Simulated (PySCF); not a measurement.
Run report: CH₇FO₃Si₃, excited-state calculation

CH₇FO₃Si₃, SMILES C[Si]1(F)O[SiH2]O[SiH2]O1, computed with TDDFT X3LYP/pcSseg-1, vertical, gas phase, core orbitals frozen in the response (PySCF 2.14.0).

Some settings of this run were made unusual or wrong on purpose. The geometry comes from this level: GFN2-xTB.

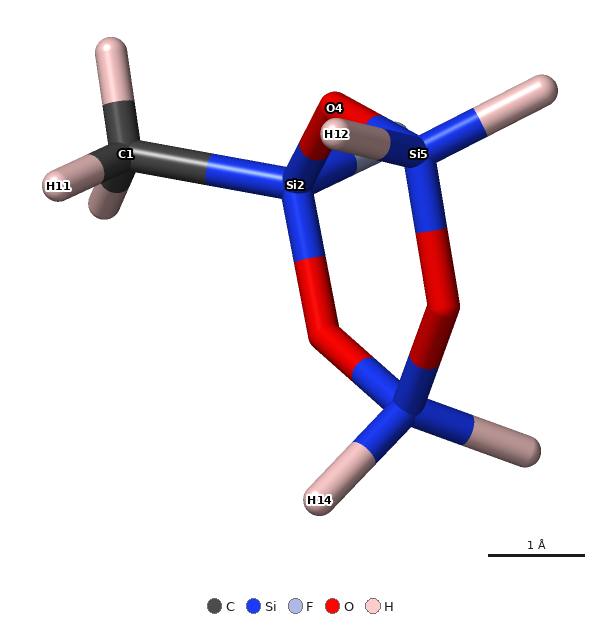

Figure 1. The structure (stick view, seen at a tilt; atoms are numbered from 1 in the order of the input).

Input
```
{"job": {"kind": "uv", "xc": "X3LYP", "basis": "pcSseg-1", "nstates": 6, "ntriplets": 0, "tda": false, "scf": {"damp": 0.9, "guess": "1e", "max_cycle": 77}}, "charge": 0, "multiplicity": 1}
C      2.554051     0.020881     0.021966
Si     0.801249    -0.565446    -0.300137
F      0.782222    -1.985472    -1.059312
O     -0.022985    -0.804139     1.069415
Si    -1.564822    -0.429336     1.442405
O     -2.179892     0.484939     0.247013
Si    -1.551941     0.968854    -1.172317
O     -0.011271     0.444738    -1.265204
H      3.091861     0.121170    -0.914391
H      3.083590    -0.701327     0.633596
H      2.586246     0.978089     0.530860
H     -1.479820     0.410656     2.625486
H     -2.325376    -1.666663     1.475856
H     -1.461179     2.418789    -1.131244
H     -2.306345     0.312258    -2.225904
```

The first line tells a small driver script what to run in PySCF; the rest is the geometry in Å.

Launched with:
```bash
OMP_NUM_THREADS=1 python <driver script> task.json out
```

The program's output
```
damping 0.90 in the first 6 cycles
final grid: 129824 points
cycle   1  E = -736.7643552374  dE =  3.179e+02  |g| = 3.001e+01  |ddm| = 1.451e+02
cycle   2  E = -1005.6197158767  dE = -2.689e+02  |g| = 3.018e+01  |ddm| = 6.687e+01
cycle   3  E = -1162.9091433656  dE = -1.573e+02  |g| = 2.002e+01  |ddm| = 8.551e+01
cycle   4  E = -1195.9153655856  dE = -3.301e+01  |g| = 1.486e+01  |ddm| = 2.499e+01
cycle   5  E = -1218.3507690962  dE = -2.244e+01  |g| = 1.195e+01  |ddm| = 3.060e+01
cycle   6  E = -1192.0550557688  dE =  2.630e+01  |g| = 1.276e+01  |ddm| = 2.170e+01
cycle   7  E = -1069.4731922990  dE =  1.226e+02  |g| = 1.936e+01  |ddm| = 8.559e+01
cycle   8  E = -1173.3815396407  dE = -1.039e+02  |g| = 1.010e+01  |ddm| = 8.488e+01
cycle   9  E = -1162.2343385067  dE =  1.115e+01  |g| = 1.038e+01  |ddm| = 3.637e+01
cycle  10  E = -1234.0814606189  dE = -7.185e+01  |g| = 3.347e+00  |ddm| = 1.400e+01
cycle  11  E = -1229.3253977493  dE =  4.756e+00  |g| = 4.482e+00  |ddm| = 8.031e+00
cycle  12  E = -1236.1388819892  dE = -6.813e+00  |g| = 1.155e+00  |ddm| = 7.420e+00
cycle  13  E = -1236.2946901732  dE = -1.558e-01  |g| = 6.391e-01  |ddm| = 9.971e-01
cycle  14  E = -1236.3854797351  dE = -9.079e-02  |g| = 3.757e-01  |ddm| = 6.684e-01
cycle  15  E = -1236.4126970830  dE = -2.722e-02  |g| = 1.263e-01  |ddm| = 2.906e-01
cycle  16  E = -1236.4155841547  dE = -2.887e-03  |g| = 3.529e-02  |ddm| = 1.066e-01
cycle  17  E = -1236.4157604247  dE = -1.763e-04  |g| = 1.342e-02  |ddm| = 2.844e-02
cycle  18  E = -1236.4157882896  dE = -2.786e-05  |g| = 3.091e-03  |ddm| = 1.055e-02
cycle  19  E = -1236.4157901055  dE = -1.816e-06  |g| = 4.667e-04  |ddm| = 2.638e-03
cycle  20  E = -1236.4157901435  dE = -3.803e-08  |g| = 7.903e-05  |ddm| = 3.619e-04
cycle  21  E = -1236.4157901431  dE =  3.906e-10  |g| = 9.795e-05  |ddm| = 1.162e-04
cycle  22  E = -1236.4157901447  dE = -1.607e-09  |g| = 9.594e-06  |ddm| = 6.322e-05
cycle  23  E = -1236.4157901447  dE = -1.864e-11  |g| = 3.510e-06  |ddm| = 1.048e-05
converged SCF energy = -1236.4157901447

Static polarisability (au): isotropic 71.921, principal 67.971 71.741 76.051

Singlet excitations
state   eV       nm        f      main configurations
  1   7.8297    158.4   0.01848   H->L 0.63, H->L+1 0.34
  2   7.9543    155.9   0.00707   H->L+1 0.62, H->L 0.32
  3   8.2164    150.9   0.00050   H->L+2 0.64, H-1->L 0.25
  4   8.4107    147.4   0.00004   H-1->L+1 0.47, H-1->L 0.41, H->L+3 0.09
  5   8.5994    144.2   0.00009   H-1->L+1 0.34, H->L+2 0.32, H-1->L 0.30
  6   8.8761    139.7   0.02344   H-1->L+2 0.55, H-2->L 0.38
```

What the run reported

| quantity | value |
| --- | --- |
| outcome | converged |
| total energy | −1236.415790 hartree |
| HOMO | −8.57 eV |
| LUMO | 0.46 eV |
| dipole moment | 1.62 D |
| mean polarisability | 71.92 a.u. |
| lowest excitation | 7.83 eV |
| hardware | 1 CPU thread, shared host |
| wall time | 44 s |
| peak memory | 0.88 GiB |

Some settings of this run were drawn to be unusual or wrong. It converged; results that depend on the unusual settings are not reference values.

Hardware: one thread of Arm Neoverse V1. The machine was shared with other jobs.
